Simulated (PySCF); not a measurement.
```xyz
2
charge 0, multiplicity 1
F     0.9464    2.1483   -1.2287
H     0.9001    1.3081   -0.8565
```

What structure does this define?

The molecule is HF. The point group is C∞v.

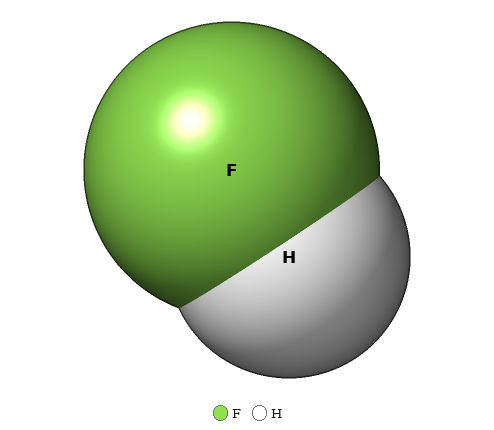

Source: calculation with PySCF.

Cost: a run of the PBE0-D4/def2-TZVP vibrational analysis behind this (2 atoms in its input) needed 2.6 s on 4 threads of Intel Xeon Platinum 8488C. The host was shared, so the time is rough.
